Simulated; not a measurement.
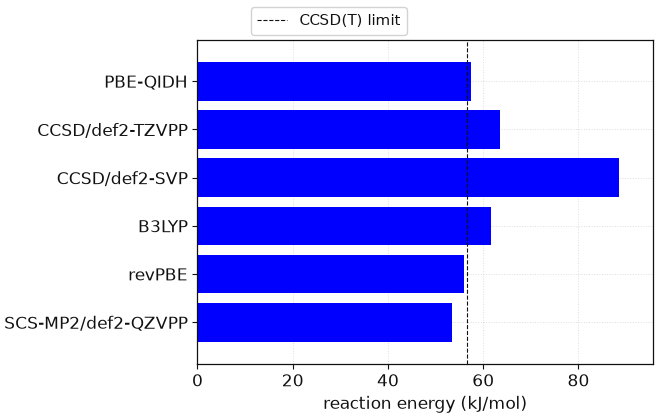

Electronic reaction energy of SnH₂OBrCl ([OH][SnH]([Cl])[Br]) + TiHOBrF₂ ([OH][Ti]([F])([F])[Br]) → SnH₃O₂Cl ([OH][SnH]([OH])[Cl]) + TiBr₂F₂ ([F][Ti]([F])([Br])[Br]) (SMILES in brackets) at several levels (functionals in def2-TZVPP unless a basis is named), isolated molecules at PBE0-D4 triple-zeta geometries, minima by their frequencies, no zero-point or thermal terms. The line is frozen-core CCSD(T) at the basis limit (MP2 extrapolated from triple and quadruple zeta, plus CCSD(T) less MP2 in a smaller set). PBE-QIDH holds a correlation term that converges slowly with the basis, so part of the distance to the limit is basis error. No dispersion term is added to PBE-QIDH. The distance of CCSD/def2-TZVPP, CCSD/def2-SVP and SCS-MP2/def2-QZVPP to the limit includes basis error. Core potentials past Kr.

What range do the values span, the line included?

From 53.4 kJ/mol (SCS-MP2/def2-QZVPP) to 88.6 kJ/mol (CCSD/def2-SVP).

Give the values.

| level | kJ/mol | less CCSD(T) limit |
| --- | --- | --- |
| PBE-QIDH | 57.4 | 0.7 |
| CCSD/def2-TZVPP | 63.4 | 6.7 |
| CCSD/def2-SVP | 88.6 | 31.9 |
| B3LYP | 61.7 | 5.0 |
| revPBE | 56.0 | −0.7 |
| SCS-MP2/def2-QZVPP | 53.4 | −3.3 |
| CCSD(T) limit | 56.7 | 0.0 |

Known limits of this run: no scalar relativity up to krypton; outer-core shells are correlated without core-valence functions, which makes the correlated values less sure; spin-orbit coupling is left out, and with Sn it can shift these values.
